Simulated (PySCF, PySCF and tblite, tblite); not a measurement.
**C5H10O: conformers and averaged spectra**

Which conformers does C5H10O (`CC(=O)C(C)C`) populate, and what do their averaged NMR parameters look like?

Computed with tblite 0.8.0 (tight binding) and PySCF 2.14.0 (DFT, with response routines of our own); each step states its level. Atoms count from 0 throughout.

## (1) The molecule as given

16 atoms, charge 0, multiplicity 1; geometry from: MMFF94s geometry.

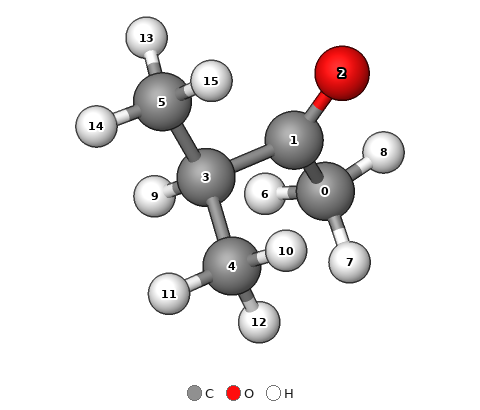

The starting geometry (carbon grey, oxygen red, hydrogen white), atoms numbered.

## (2) GFN2-xTB relaxation, conformer 1

What the job is given:

```
{"job": {"xc": "GFN2-xTB", "basis": "xTB", "kind": "relax"}, "charge": 0, "multiplicity": 1}
C      2.160300    -0.150100    -0.110300
C      0.869900     0.457000     0.414100
O      0.894900     1.160100     1.432100
C     -0.413400     0.113200    -0.327000
C     -0.885900    -1.288500     0.089800
C     -1.502000     1.145000    -0.050900
H      2.257700     0.096700    -1.173900
H      2.149100    -1.225200     0.037700
H      3.011300     0.271100     0.428500
H     -0.195700     0.121700    -1.388000
H     -1.069300    -1.350700     1.159500
H     -1.816300    -1.552600    -0.434800
H     -0.141100    -2.043800    -0.158100
H     -1.143300     2.148900    -0.315300
H     -2.397800     0.942300    -0.636500
H     -1.785900     1.163500     1.021500
```

The run is started by

```console
$ OMP_NUM_THREADS=1 python ens_run.py task.json out
```

One launch serves the whole session.

Log:

```text
step      E/eV     max force
  0    -540.39940    2.373
  1    -540.41773    2.914
  2    -540.46519    0.284
  3    -540.46839    0.158
  4    -540.47410    0.206
  5    -540.47581    0.166
  6    -540.47784    0.107
  7    -540.47888    0.081
  8    -540.47982    0.075
  9    -540.48047    0.078
 10    -540.48114    0.083
 11    -540.48173    0.076
 12    -540.48215    0.047
 13    -540.48239    0.035
 14    -540.48239    0.035
 15    -540.48249    0.029
 16    -540.48268    0.058
 17    -540.48274    0.027
 18    -540.48281    0.038
 19    -540.48291    0.031
 20    -540.48297    0.022
 21    -540.48306    0.024
 22    -540.48315    0.029
 23    -540.48324    0.026
 24    -540.48334    0.030
 25    -540.48347    0.030
 26    -540.48362    0.040
 27    -540.48379    0.039
 28    -540.48394    0.033
 29    -540.48404    0.021
 30    -540.48411    0.022
 31    -540.48417    0.018
 32    -540.48422    0.024
 33    -540.48427    0.024
 34    -540.48432    0.020
 35    -540.48438    0.023
 36    -540.48447    0.027
 37    -540.48460    0.034
 38    -540.48479    0.037
 39    -540.48496    0.031
 40    -540.48511    0.028
 41    -540.48525    0.032
 42    -540.48542    0.035
 43    -540.48560    0.033
 44    -540.48574    0.032
 45    -540.48584    0.029
 46    -540.48594    0.030
 47    -540.48608    0.034
 48    -540.48623    0.033
 49    -540.48634    0.026
 50    -540.48643    0.025
 51    -540.48652    0.023
 52    -540.48665    0.033
 53    -540.48675    0.034
 54    -540.48684    0.023
 55    -540.48690    0.022
 56    -540.48701    0.027
 57    -540.48711    0.035
 58    -540.48730    0.037
 59    -540.48746    0.036
 60    -540.48763    0.037
 61    -540.48782    0.036
 62    -540.48812    0.061
 63    -540.48856    0.076
 64    -540.48836    0.161
 65    -540.48946    0.064
 66    -540.48989    0.052
 67    -540.48994    0.184
 68    -540.49117    0.052
 69    -540.49155    0.046
 70    -540.49176    0.146
 71    -540.49248    0.043
 72    -540.49271    0.041
 73    -540.49321    0.042
 74    -540.49341    0.043
 75    -540.49399    0.063
 76    -540.49448    0.073
 77    -540.49507    0.068
 78    -540.49549    0.047
 79    -540.49574    0.043
 80    -540.49588    0.045
 81    -540.49601    0.039
 82    -540.49613    0.040
 83    -540.49625    0.026
 84    -540.49632    0.041
 85    -540.49636    0.013
 86    -540.49639    0.011
 87    -540.49643    0.009
 88    -540.49644    0.008
 89    -540.49645    0.008
 90    -540.49646    0.007
 91    -540.49647    0.005
 92    -540.49647    0.005
 93    -540.49648    0.007
 94    -540.49649    0.009
 95    -540.49649    0.009
 96    -540.49650    0.009
 97    -540.49652    0.008
 98    -540.49653    0.010
 99    -540.49655    0.011
100    -540.49657    0.009
101    -540.49659    0.011
102    -540.49660    0.010
103    -540.49661    0.009
104    -540.49662    0.008
105    -540.49663    0.008
106    -540.49665    0.008
107    -540.49666    0.008
108    -540.49667    0.009
109    -540.49668    0.010
110    -540.49670    0.014
111    -540.49672    0.016
112    -540.49675    0.014
113    -540.49679    0.016
114    -540.49682    0.014
115    -540.49686    0.010
116    -540.49688    0.008
117    -540.49689    0.006
118    -540.49689    0.005
119    -540.49690    0.004
```

Relaxing gained 0.097 eV and moved the atoms by 0.26 Å on average (rms).

GFN2-xTB relaxation, conformer 2:

What the job is given:

```
{"job": {"xc": "GFN2-xTB", "basis": "xTB", "kind": "relax"}, "charge": 0, "multiplicity": 1}
C      1.808700    -0.597200     0.065400
C      0.699400    -0.397500    -0.961700
O      0.928600    -0.600900    -2.146700
C     -0.667500     0.068700    -0.482000
C     -1.183300    -0.784600     0.693300
C     -0.637700     1.542100    -0.121800
H      2.748800    -0.768700    -0.453800
H      1.584200    -1.455700     0.697900
H      1.913400     0.298900     0.681400
H     -1.359400    -0.076700    -1.313100
H     -2.223900    -0.527300     0.916900
H     -1.147700    -1.852500     0.440900
H     -0.594500    -0.628400     1.604100
H     -1.635300     1.909700     0.102800
H     -0.005100     1.744200     0.757000
H     -0.236200     2.134800    -0.938500
```

Log:

```text
step      E/eV     max force
  0    -540.43750    1.370
  1    -540.45500    1.654
  2    -540.47208    0.174
  3    -540.47440    0.152
  4    -540.47811    0.089
  5    -540.47950    0.091
  6    -540.48093    0.077
  7    -540.48150    0.052
  8    -540.48201    0.067
  9    -540.48248    0.065
 10    -540.48304    0.058
 11    -540.48360    0.058
 12    -540.48413    0.055
 13    -540.48459    0.051
 14    -540.48498    0.050
 15    -540.48536    0.056
 16    -540.48567    0.046
 17    -540.48586    0.029
 18    -540.48586    0.029
 19    -540.48592    0.021
 20    -540.48599    0.018
 21    -540.48603    0.029
 22    -540.48608    0.021
 23    -540.48612    0.015
 24    -540.48615    0.016
 25    -540.48619    0.017
 26    -540.48623    0.019
 27    -540.48627    0.017
 28    -540.48630    0.015
 29    -540.48633    0.018
 30    -540.48638    0.018
 31    -540.48644    0.020
 32    -540.48650    0.021
 33    -540.48656    0.020
 34    -540.48663    0.023
 35    -540.48670    0.027
 36    -540.48677    0.026
 37    -540.48686    0.025
 38    -540.48694    0.025
 39    -540.48702    0.021
 40    -540.48708    0.019
 41    -540.48714    0.023
 42    -540.48721    0.025
 43    -540.48732    0.027
 44    -540.48746    0.031
 45    -540.48763    0.036
 46    -540.48780    0.032
 47    -540.48794    0.031
 48    -540.48809    0.029
 49    -540.48826    0.032
 50    -540.48846    0.036
 51    -540.48867    0.035
 52    -540.48884    0.036
 53    -540.48891    0.033
 54    -540.48902    0.032
 55    -540.48908    0.029
 56    -540.48916    0.017
 57    -540.48919    0.015
 58    -540.48922    0.009
 59    -540.48923    0.010
 60    -540.48925    0.011
 61    -540.48927    0.011
 62    -540.48929    0.011
 63    -540.48931    0.009
 64    -540.48932    0.007
 65    -540.48933    0.008
 66    -540.48934    0.009
 67    -540.48935    0.009
 68    -540.48936    0.008
 69    -540.48938    0.008
 70    -540.48939    0.009
 71    -540.48940    0.008
 72    -540.48941    0.008
 73    -540.48942    0.007
 74    -540.48943    0.009
 75    -540.48944    0.006
 76    -540.48945    0.008
 77    -540.48946    0.009
 78    -540.48947    0.013
 79    -540.48949    0.014
 80    -540.48951    0.010
 81    -540.48952    0.010
 82    -540.48954    0.012
 83    -540.48956    0.020
 84    -540.48959    0.026
 85    -540.48963    0.025
 86    -540.48966    0.018
 87    -540.48967    0.017
 88    -540.48968    0.008
 89    -540.48968    0.006
 90    -540.48969    0.006
 91    -540.48969    0.004
 92    -540.48969    0.002
```

The energy fell by 0.052 eV, and the atoms moved 0.11 Å (root mean square).

## (3) Shieldings, conformer 1: PBE0/pcSseg-1 in chloroform

What the job is given:

```
{"job": {"xc": "PBE0", "basis": "pcSseg-1", "solvent": "chloroform", "kind": "nmr", "pop": true}, "charge": 0, "multiplicity": 1}
C      2.146344    -0.058642    -0.162052
C      0.857033     0.380885     0.485149
O      0.820597     0.928788     1.556478
C     -0.398459     0.054637    -0.313204
C     -0.922976    -1.294630     0.191862
C     -1.451664     1.143094    -0.125369
H      2.349982     0.593606    -1.009978
H      2.058571    -1.076568    -0.533357
H      2.969320     0.012011     0.544126
H     -0.140529    -0.036825    -1.372769
H     -1.148450    -1.229571     1.253863
H     -1.832075    -1.563999    -0.340973
H     -0.187906    -2.082542     0.041386
H     -1.098983     2.087952    -0.532807
H     -2.376318     0.869379    -0.627777
H     -1.652086     1.281369     0.934009
```

Log:

```text
coarse grid: 12720 points
cycle   1  E = -271.2602560971  dE =  5.971e-01  |g| = 7.839e-01  |ddm| = 3.322e+00
cycle   2  E = -271.0075953629  dE =  2.527e-01  |g| = 1.409e+00  |ddm| = 1.834e+00
cycle   3  E = -271.3780071941  dE = -3.704e-01  |g| = 1.684e-01  |ddm| = 1.352e+00
cycle   4  E = -271.3844976901  dE = -6.490e-03  |g| = 4.022e-02  |ddm| = 1.516e-01
cycle   5  E = -271.3848526167  dE = -3.549e-04  |g| = 8.532e-03  |ddm| = 3.635e-02
cycle   6  E = -271.3848680054  dE = -1.539e-05  |g| = 2.788e-03  |ddm| = 8.152e-03
cycle   7  E = -271.3848696459  dE = -1.641e-06  |g| = 5.722e-04  |ddm| = 2.809e-03
final grid: 120968 points
cycle   8  E = -271.4319743910  dE = -2.411e-05  |g| = 1.284e-02  |ddm| = 2.687e-02
cycle   9  E = -271.4319103573  dE =  6.403e-05  |g| = 2.249e-02  |ddm| = 2.464e-02
cycle  10  E = -271.4320077933  dE = -9.744e-05  |g| = 2.475e-03  |ddm| = 1.666e-02
cycle  11  E = -271.4320090545  dE = -1.261e-06  |g| = 1.288e-04  |ddm| = 1.729e-03
cycle  12  E = -271.4320090572  dE = -2.713e-09  |g| = 7.948e-05  |ddm| = 2.036e-04
cycle  13  E = -271.4320090587  dE = -1.506e-09  |g| = 1.264e-05  |ddm| = 7.706e-05
cycle  14  E = -271.4320090588  dE = -3.490e-11  |g| = 3.075e-06  |ddm| = 1.140e-05
converged SCF energy = -271.4320090588

GIAO shielding tensors (ppm)
atom      isotropic    diamagn.    paramagn.     s11        s22        s33       span
  0 C      154.322     252.127     -97.805    131.221    140.085    191.661     60.440
  1 C      -36.635     250.902    -287.536   -117.862    -93.017    100.975    218.838
  2 O     -277.968     402.829    -680.796   -823.395   -380.292    369.784   1193.179
  3 C      142.837     250.779    -107.942    127.363    135.847    165.300     37.937
  4 C      164.623     248.323     -83.700    152.145    154.379    187.345     35.200
  5 C      168.446     247.238     -78.793    156.137    161.895    187.305     31.168
  6 H       29.383      29.616      -0.233     26.254     28.458     33.437      7.182
  7 H       28.920      30.647      -1.726     25.427     29.891     31.443      6.016
  8 H       29.866      28.993       0.874     26.405     27.797     35.396      8.991
  9 H       28.977      34.159      -5.182     25.297     28.464     33.171      7.874
 10 H       30.888      31.166      -0.278     27.231     29.361     36.072      8.841
 11 H       30.505      30.503       0.002     26.688     28.108     36.719     10.032
 12 H       30.315      30.892      -0.577     25.761     28.936     36.248     10.487
 13 H       30.776      30.357       0.419     26.295     28.297     37.735     11.439
 14 H       30.937      30.238       0.699     26.774     28.913     37.126     10.352
 15 H       30.270      31.062      -0.792     26.627     28.743     35.438      8.811
```

It took 20 s on 1 thread of Arm Neoverse V1, shared host.

Key values: HOMO -7.18 eV, LUMO -0.27 eV; dipole 3.50 D.

## (4) Single-point energy, conformer 1: TPSS/def2-TZVP in chloroform

The job, as its differences from that of step 3:

```diff
@@ -1,2 +1,2 @@
-{"job": {"xc": "PBE0", "basis": "pcSseg-1", "solvent": "chloroform", "kind": "nmr", "pop": true}, "charge": 0, "multiplicity": 1}
+{"job": {"xc": "TPSS", "basis": "def2-TZVP", "solvent": "chloroform", "kind": "sp"}, "charge": 0, "multiplicity": 1}
 C      2.146344    -0.058642    -0.162052
```

Log:

```text
coarse grid: 55800 points
cycle   1  E = -271.7528804856  dE =  4.183e-01  |g| = 9.366e-01  |ddm| = 2.839e+00
cycle   2  E = -271.0807936012  dE =  6.721e-01  |g| = 2.011e+00  |ddm| = 9.000e+00
cycle   3  E = -271.8958277557  dE = -8.150e-01  |g| = 3.884e-01  |ddm| = 8.409e+00
cycle   4  E = -271.9293813719  dE = -3.355e-02  |g| = 7.828e-02  |ddm| = 3.142e-01
cycle   5  E = -271.9307337110  dE = -1.352e-03  |g| = 2.386e-02  |ddm| = 7.876e-02
cycle   6  E = -271.9308587686  dE = -1.251e-04  |g| = 7.755e-03  |ddm| = 2.470e-02
cycle   7  E = -271.9308730444  dE = -1.428e-05  |g| = 1.120e-03  |ddm| = 8.781e-03
cycle   8  E = -271.9308733097  dE = -2.653e-07  |g| = 3.413e-04  |ddm| = 1.710e-03
final grid: 120968 points
cycle   9  E = -271.9309318796  dE = -1.722e-07  |g| = 5.082e-04  |ddm| = 8.831e-03
cycle  10  E = -271.9309318224  dE =  5.728e-08  |g| = 6.916e-04  |ddm| = 1.931e-03
cycle  11  E = -271.9309319421  dE = -1.197e-07  |g| = 8.669e-05  |ddm| = 1.032e-03
cycle  12  E = -271.9309319433  dE = -1.203e-09  |g| = 4.347e-05  |ddm| = 1.096e-04
cycle  13  E = -271.9309319436  dE = -3.264e-10  |g| = 9.798e-06  |ddm| = 6.334e-05
converged SCF energy = -271.9309319436
```

It took 40 s on 1 thread of Arm Neoverse V1, shared host.

This run: HOMO -5.67 eV, LUMO -1.28 eV; dipole 3.44 D.

## (5) Shieldings, conformer 2: PBE0/pcSseg-1 in chloroform

What the job is given:

```
{"job": {"xc": "PBE0", "basis": "pcSseg-1", "solvent": "chloroform", "kind": "nmr", "pop": false}, "charge": 0, "multiplicity": 1}
C      1.762664    -0.625421     0.074281
C      0.713863    -0.369773    -0.976681
O      0.949720    -0.467664    -2.154989
C     -0.663644     0.044323    -0.480053
C     -1.142058    -0.761639     0.724594
C     -0.630169     1.542911    -0.159754
H      2.744988    -0.661503    -0.389423
H      1.563502    -1.586459     0.544701
H      1.742527     0.142206     0.842473
H     -1.356514    -0.109827    -1.314309
H     -2.167571    -0.487369     0.962726
H     -1.117001    -1.827700     0.509861
H     -0.528790    -0.565179     1.600272
H     -1.628890     1.888409     0.097243
H      0.029132     1.745772     0.681439
H     -0.279359     2.107858    -1.020238
```

Log:

```text
coarse grid: 12720 points
cycle   1  E = -271.2584121020  dE =  5.989e-01  |g| = 7.860e-01  |ddm| = 3.323e+00
cycle   2  E = -271.0092591216  dE =  2.492e-01  |g| = 1.405e+00  |ddm| = 1.897e+00
cycle   3  E = -271.3760456826  dE = -3.668e-01  |g| = 1.712e-01  |ddm| = 1.402e+00
cycle   4  E = -271.3827494876  dE = -6.704e-03  |g| = 4.170e-02  |ddm| = 1.564e-01
cycle   5  E = -271.3831343752  dE = -3.849e-04  |g| = 8.463e-03  |ddm| = 3.945e-02
cycle   6  E = -271.3831494848  dE = -1.511e-05  |g| = 2.762e-03  |ddm| = 8.174e-03
cycle   7  E = -271.3831510457  dE = -1.561e-06  |g| = 5.900e-04  |ddm| = 2.857e-03
final grid: 120968 points
cycle   8  E = -271.4307891934  dE = -4.224e-05  |g| = 1.295e-02  |ddm| = 3.491e-02
cycle   9  E = -271.4307230967  dE =  6.610e-05  |g| = 2.272e-02  |ddm| = 2.551e-02
cycle  10  E = -271.4308235875  dE = -1.005e-04  |g| = 2.535e-03  |ddm| = 1.734e-02
cycle  11  E = -271.4308248807  dE = -1.293e-06  |g| = 1.917e-04  |ddm| = 1.789e-03
cycle  12  E = -271.4308248886  dE = -7.824e-09  |g| = 7.689e-05  |ddm| = 2.732e-04
cycle  13  E = -271.4308248899  dE = -1.297e-09  |g| = 2.141e-05  |ddm| = 8.583e-05
cycle  14  E = -271.4308248900  dE = -1.093e-10  |g| = 3.242e-06  |ddm| = 1.993e-05
converged SCF energy = -271.4308248900

GIAO shielding tensors (ppm)
atom      isotropic    diamagn.    paramagn.     s11        s22        s33       span
  0 C      160.839     252.897     -92.058    143.486    150.872    188.159     44.673
  1 C      -36.969     250.469    -287.438   -115.979    -92.464     97.537    213.517
  2 O     -305.826     400.709    -706.535   -847.108   -380.044    309.674   1156.782
  3 C      138.380     250.150    -111.770    122.541    125.071    167.529     44.988
  4 C      166.782     249.124     -82.341    154.647    160.670    185.029     30.382
  5 C      164.682     248.408     -83.726    149.104    157.011    187.931     38.826
  6 H       30.005      29.094       0.912     26.651     27.913     35.452      8.801
  7 H       29.457      30.021      -0.564     25.137     29.779     33.454      8.317
  8 H       29.093      31.324      -2.231     25.123     30.591     31.566      6.443
  9 H       29.424      32.969      -3.545     26.382     28.085     33.804      7.422
 10 H       30.480      30.201       0.280     26.478     28.103     36.860     10.381
 11 H       30.438      30.815      -0.377     26.766     27.507     37.041     10.274
 12 H       30.534      31.671      -1.137     27.520     29.452     34.631      7.111
 13 H       30.386      30.045       0.341     26.779     27.732     36.646      9.867
 14 H       30.622      31.069      -0.447     26.947     29.921     34.998      8.051
 15 H       30.505      30.307       0.197     26.161     28.220     37.132     10.971
```

It took 19 s on 1 thread of Arm Neoverse V1, shared host.

Key values: HOMO -7.12 eV, LUMO -0.26 eV; dipole 3.66 D.

## (6) Single-point energy, conformer 2: TPSS/def2-TZVP in chloroform

The job, as its differences from that of step 5:

```diff
@@ -1,2 +1,2 @@
-{"job": {"xc": "PBE0", "basis": "pcSseg-1", "solvent": "chloroform", "kind": "nmr", "pop": false}, "charge": 0, "multiplicity": 1}
+{"job": {"xc": "TPSS", "basis": "def2-TZVP", "solvent": "chloroform", "kind": "sp"}, "charge": 0, "multiplicity": 1}
 C      1.762664    -0.625421     0.074281
```

Log:

```text
coarse grid: 55800 points
cycle   1  E = -271.7522727871  dE =  4.197e-01  |g| = 9.372e-01  |ddm| = 2.854e+00
cycle   2  E = -271.0905961771  dE =  6.617e-01  |g| = 1.999e+00  |ddm| = 1.476e+01
cycle   3  E = -271.8940651809  dE = -8.035e-01  |g| = 3.928e-01  |ddm| = 1.395e+01
cycle   4  E = -271.9282176834  dE = -3.415e-02  |g| = 8.071e-02  |ddm| = 3.385e-01
cycle   5  E = -271.9296965139  dE = -1.479e-03  |g| = 2.253e-02  |ddm| = 8.199e-02
cycle   6  E = -271.9298061828  dE = -1.097e-04  |g| = 7.522e-03  |ddm| = 3.437e-02
cycle   7  E = -271.9298194416  dE = -1.326e-05  |g| = 1.188e-03  |ddm| = 1.165e-02
cycle   8  E = -271.9298197597  dE = -3.180e-07  |g| = 3.348e-04  |ddm| = 2.570e-03
final grid: 120968 points
cycle   9  E = -271.9300173886  dE = -2.452e-07  |g| = 4.677e-04  |ddm| = 7.966e-03
cycle  10  E = -271.9300173463  dE =  4.235e-08  |g| = 6.161e-04  |ddm| = 2.155e-03
cycle  11  E = -271.9300174405  dE = -9.418e-08  |g| = 8.493e-05  |ddm| = 1.179e-03
cycle  12  E = -271.9300174417  dE = -1.217e-09  |g| = 4.576e-05  |ddm| = 1.559e-04
cycle  13  E = -271.9300174420  dE = -3.595e-10  |g| = 9.551e-06  |ddm| = 7.762e-05
converged SCF energy = -271.9300174420
```

Run time: 36 s. Hardware: 1 thread of Arm Neoverse V1, shared host.

This run: HOMO -5.61 eV, LUMO -1.28 eV; dipole 3.57 D.

## (7) Excited states, conformer 1: PBE0/def2-SVPD in chloroform

What the job is given:

```
{"job": {"xc": "PBE0", "basis": "def2-SVPD", "nstates": 6, "ntriplets": 0, "solvent": "chloroform", "kind": "uv"}, "charge": 0, "multiplicity": 1}
C      2.146344    -0.058642    -0.162052
C      0.857033     0.380885     0.485149
O      0.820597     0.928788     1.556478
C     -0.398459     0.054637    -0.313204
C     -0.922976    -1.294630     0.191862
C     -1.451664     1.143094    -0.125369
H      2.349982     0.593606    -1.009978
H      2.058571    -1.076568    -0.533357
H      2.969320     0.012011     0.544126
H     -0.140529    -0.036825    -1.372769
H     -1.148450    -1.229571     1.253863
H     -1.832075    -1.563999    -0.340973
H     -0.187906    -2.082542     0.041386
H     -1.098983     2.087952    -0.532807
H     -2.376318     0.869379    -0.627777
H     -1.652086     1.281369     0.934009
```

Log:

```text
coarse grid: 12720 points
cycle   1  E = -271.1166756573  dE =  5.425e-01  |g| = 7.520e-01  |ddm| = 5.501e+00
cycle   2  E = -270.8540249038  dE =  2.627e-01  |g| = 1.394e+00  |ddm| = 2.536e+00
cycle   3  E = -271.2304779827  dE = -3.765e-01  |g| = 1.593e-01  |ddm| = 1.864e+00
cycle   4  E = -271.2363968875  dE = -5.919e-03  |g| = 3.900e-02  |ddm| = 2.590e-01
cycle   5  E = -271.2367459384  dE = -3.491e-04  |g| = 7.665e-03  |ddm| = 7.028e-02
cycle   6  E = -271.2367587039  dE = -1.277e-05  |g| = 2.624e-03  |ddm| = 1.812e-02
cycle   7  E = -271.2367602546  dE = -1.551e-06  |g| = 5.288e-04  |ddm| = 4.823e-03
final grid: 120968 points
cycle   8  E = -271.2829550581  dE = -2.918e-05  |g| = 1.204e-02  |ddm| = 1.427e-01
cycle   9  E = -271.2828967785  dE =  5.828e-05  |g| = 2.103e-02  |ddm| = 3.994e-02
cycle  10  E = -271.2829856028  dE = -8.882e-05  |g| = 2.399e-03  |ddm| = 2.398e-02
cycle  11  E = -271.2829868371  dE = -1.234e-06  |g| = 1.312e-04  |ddm| = 2.967e-03
cycle  12  E = -271.2829868404  dE = -3.286e-09  |g| = 7.527e-05  |ddm| = 5.673e-04
cycle  13  E = -271.2829868418  dE = -1.397e-09  |g| = 1.492e-05  |ddm| = 1.690e-04
cycle  14  E = -271.2829868419  dE = -5.355e-11  |g| = 2.429e-06  |ddm| = 3.571e-05
converged SCF energy = -271.2829868419

Static polarisability (au): isotropic 78.035, principal 70.465 80.251 83.388

Singlet excitations
state   eV       nm        f      main configurations
  1   4.5487    272.6   0.00042   H->L 0.99
  2   6.8529    180.9   0.01749   H->L+1 0.98
  3   7.6212    162.7   0.00581   H-1->L 0.95
  4   7.7369    160.3   0.04682   H->L+2 0.74, H-2->L 0.20
  5   7.8878    157.2   0.05578   H-2->L 0.35, H->L+4 0.32, H->L+3 0.24
  6   7.9165    156.6   0.00234   H->L+3 0.72, H-2->L 0.18
```

It took 31 s on 1 thread of Arm Neoverse V1, shared host.

In short: HOMO -7.25 eV, LUMO -0.41 eV; dipole 3.70 D; S1 4.55 eV.

(Part 1 of 2 ends here.)
